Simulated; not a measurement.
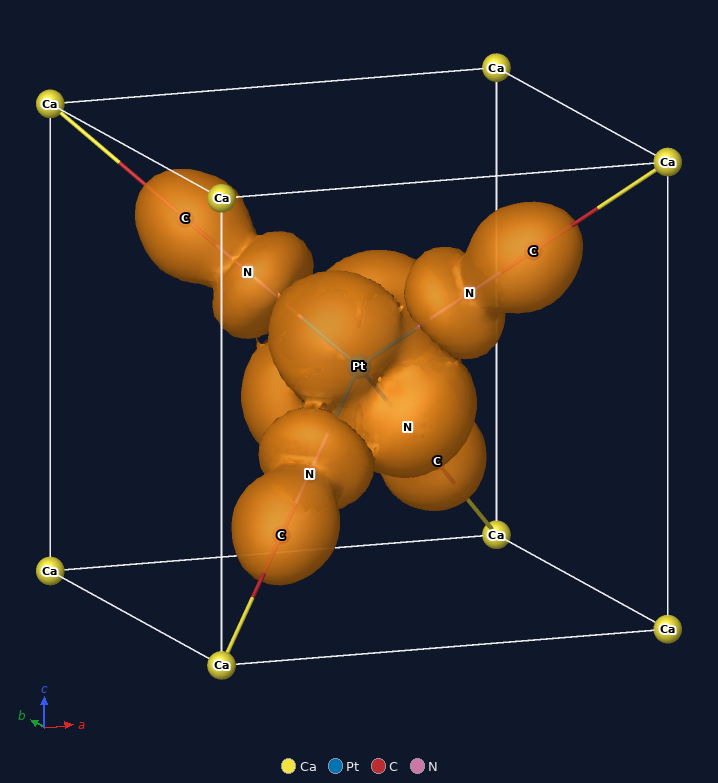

CaPtC4N4. Isosurfaces of the spin density (up minus down) at +0.01 (orange) and −0.01 e/Å³ (purple), seen slightly off an axis. Sticks mark near contacts.

Space group P-43m; a structure generated by program, which may or may not match a known phase; spin-polarised.

Level of theory: DFT PBE, scalar-relativistic, plane waves, PAW.

```
CELL_PARAMETERS angstrom
6.61915 0.00000 0.00000
0.00000 6.61915 0.00000
0.00000 0.00000 6.61915
ATOMIC_POSITIONS crystal
Ca 0.00000 0.00000 0.00000
Pt 0.50000 0.50000 0.50000
C 0.21788 0.21788 0.21788
C 0.21788 0.78212 0.78212
C 0.78212 0.21788 0.78212
C 0.78212 0.78212 0.21788
N 0.32011 0.32011 0.32011
N 0.32011 0.67989 0.67989
N 0.67989 0.32011 0.67989
N 0.67989 0.67989 0.32011
```

**Which atoms carry the moments, and with what signs?**

The largest spin moments sit on Pt: +0.9 μB in one cell of 10 atoms: parallel main moments, as they must be, since the calculation's own cell holds one magnetic site. The cell of the calculation (10 atoms) carries 2.0 μB of net spin moment.

Timing: the PBE cell relaxation behind this (10 atoms in its input) took 3.6 min on one thread of Intel Xeon Platinum 8259CL (Skylake/Cascade Lake), with a peak memory of 0.82 GiB. The host was shared, and the program was a development build.
